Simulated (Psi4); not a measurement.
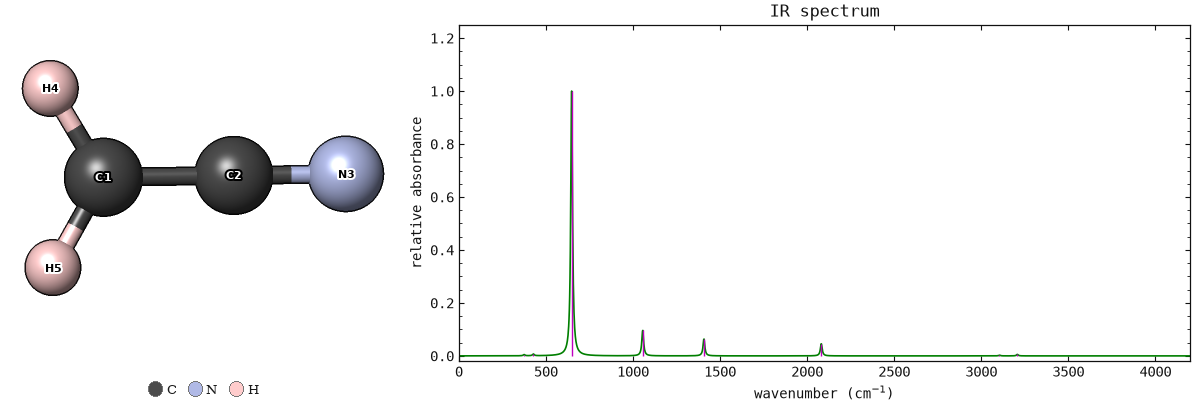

Infrared spectrum of C₂H₂N, SMILES [CH2]C#N, doublet. Unscaled harmonic wavenumbers and double-harmonic intensities, BP86/6-31G(d,p) in Psi4 1.11, at a geometry relaxed at this level, isolated molecule. Lorentzian lines of 12 cm⁻¹ full width. Close modes add up in the curve.

Which is the highest mode?

3206.8 cm⁻¹ (0.3 km/mol), a very weak line.

Which lines are the most intense?

647.3 cm⁻¹ (55.2 km/mol), 1055.5 cm⁻¹ (5.4 km/mol) and 1407.0 cm⁻¹ (3.5 km/mol).

Caveats: double-zeta basis.

The Psi4 run behind this (5 atoms in its input) took 2.4 min of wall time on one thread of AMD EPYC 7R43 (Zen 3). The host was shared with other jobs, which can slow a run.
